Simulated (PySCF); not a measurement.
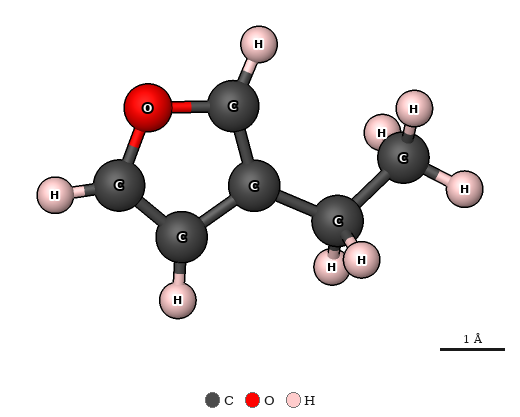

The structure as given in the input (ball-and-stick view, seen at a tilt).

# NMR shielding calculation of C₆H₈O

- system: C₆H₈O (3-ethylfuran), SMILES CCc1ccoc1
- method: GIAO PBE/pcSseg-1 NMR shielding, non-relativistic, gas phase (PySCF 2.14.0)

The geometry comes from this level: GFN2-xTB, MD frame at 1015.5 fs, 150 K. Figures and captions count atoms from 1; the log counts them from 0 in places.

Input:
```
{"job": {"kind": "nmr", "xc": "PBE", "basis": "pcSseg-1", "pop": false}, "charge": 0, "multiplicity": 1}
C      2.355424     0.974523    -0.577881
C      1.313519    -0.146976    -0.792208
C     -0.126141     0.246611    -0.724755
C     -1.170562    -0.580284    -1.225653
C     -2.329063     0.061657    -0.971280
O     -2.098589     1.168785    -0.281810
C     -0.722869     1.305239    -0.098047
H      3.333422     0.512891    -0.423563
H      2.176571     1.465649     0.368815
H      2.323401     1.661429    -1.407797
H      1.588872    -0.572451    -1.744097
H      1.440009    -1.019370    -0.073118
H     -1.005257    -1.424443    -1.828927
H     -3.304555    -0.129593    -1.251225
H     -0.468592     2.211304     0.389677
```

The first line tells a small driver script what to run in PySCF; the rest is the geometry in Å.

Run as:
```bash
OMP_NUM_THREADS=1 python <driver script> task.json out
```

What the program printed:
```
coarse grid: 12568 points
cycle   1  E = -308.0484036982  dE =  9.356e-01  |g| = 6.318e-01  |ddm| = 3.622e+00
cycle   2  E = -307.9233675536  dE =  1.250e-01  |g| = 9.782e-01  |ddm| = 1.471e+00
cycle   3  E = -308.1429875290  dE = -2.196e-01  |g| = 1.529e-01  |ddm| = 9.358e-01
cycle   4  E = -308.1471901566  dE = -4.203e-03  |g| = 5.353e-02  |ddm| = 1.249e-01
cycle   5  E = -308.1476816837  dE = -4.915e-04  |g| = 1.975e-02  |ddm| = 5.568e-02
cycle   6  E = -308.1477628410  dE = -8.116e-05  |g| = 8.626e-03  |ddm| = 2.472e-02
cycle   7  E = -308.1477801224  dE = -1.728e-05  |g| = 2.573e-03  |ddm| = 8.910e-03
cycle   8  E = -308.1477817090  dE = -1.587e-06  |g| = 6.848e-04  |ddm| = 2.848e-03
final grid: 121432 points
cycle   9  E = -308.2199270942  dE = -5.530e-06  |g| = 2.059e-02  |ddm| = 4.847e-02
cycle  10  E = -308.2195746675  dE =  3.524e-04  |g| = 4.681e-02  |ddm| = 4.814e-02
cycle  11  E = -308.2199986086  dE = -4.239e-04  |g| = 7.882e-03  |ddm| = 3.785e-02
cycle  12  E = -308.2200138061  dE = -1.520e-05  |g| = 1.060e-03  |ddm| = 7.632e-03
cycle  13  E = -308.2200140251  dE = -2.191e-07  |g| = 3.837e-04  |ddm| = 1.195e-03
cycle  14  E = -308.2200140645  dE = -3.933e-08  |g| = 7.033e-05  |ddm| = 4.533e-04
cycle  15  E = -308.2200140655  dE = -9.924e-10  |g| = 2.920e-05  |ddm| = 7.894e-05
```

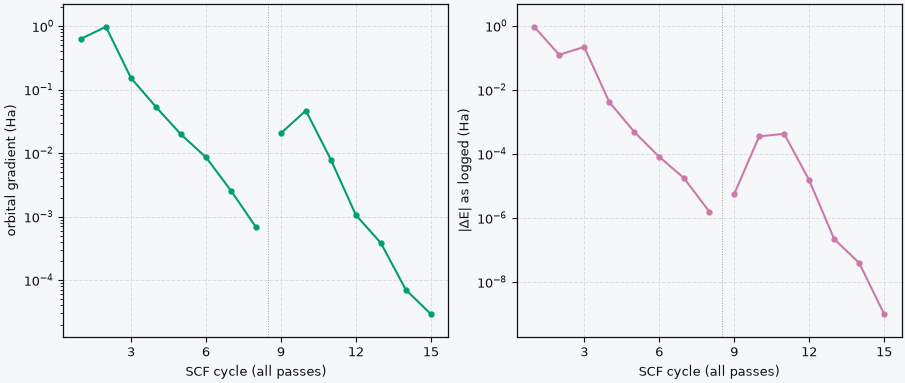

Convergence of the self-consistent field: orbital gradient and size of the energy change against the SCF cycle. The dotted line marks the change from a coarse to the final integration grid. The first 8 cycles use a coarse grid, the final grid takes over at cycle 9, and the field converges after 15 cycles in all.

```
converged SCF energy = -308.2200140655

GIAO shielding tensors (ppm)
atom      isotropic    diamagn.    paramagn.     s11        s22        s33       span
  0 C      169.290     247.194     -77.904    157.747    165.533    184.591     26.845
  1 C      154.693     245.329     -90.637    143.304    149.967    170.807     27.503
  2 C       48.150     257.971    -209.821    -20.047     23.614    140.883    160.930
  3 C       68.459     249.492    -181.032    -10.202     72.806    142.774    152.977
  4 C       39.800     253.578    -213.778    -37.310     44.281    112.428    149.738
  5 O       13.525     397.403    -383.878   -134.474    -53.851    228.901    363.375
  6 C       39.130     251.393    -212.263    -24.810     43.952     98.247    123.057
  7 H       30.131      27.756       2.376     25.600     27.953     36.841     11.241
  8 H       30.385      31.201      -0.816     25.920     29.433     35.803      9.884
  9 H       30.422      28.990       1.432     26.972     28.150     36.144      9.172
 10 H       29.018      30.307      -1.289     23.138     29.801     34.115     10.978
 11 H       27.852      30.134      -2.282     22.611     27.461     33.485     10.874
 12 H       25.722      33.569      -7.847     23.872     25.104     28.191      4.318
 13 H       24.867      31.294      -6.428     22.612     25.806     26.182      3.571
 14 H       24.195      33.242      -9.047     21.319     23.636     27.629      6.310
```

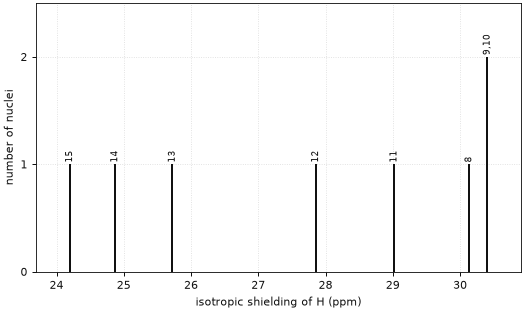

Isotropic shieldings of the hydrogen nuclei in this fixed geometry, labelled by atom number; shielding grows to the right, so chemical shift grows to the left. The least shielded is H15 (24.2 ppm), the most shielded H10 (30.4 ppm).

Key numbers:

```csv
quantity,value
outcome,converged
total energy,−308.220014 hartree
HOMO,−5.49 eV
LUMO,−0.53 eV
dipole moment,0.93 D
"isotropic shielding, C",39.1 to 169.3 ppm
"isotropic shielding, O",13.5 ppm
"isotropic shielding, H",24.2 to 30.4 ppm
hardware,"1 CPU thread, shared host"
wall time,23 s
peak memory,0.63 GiB
```

Hardware used: one thread of Arm Neoverse V2. The machine was shared with other jobs.
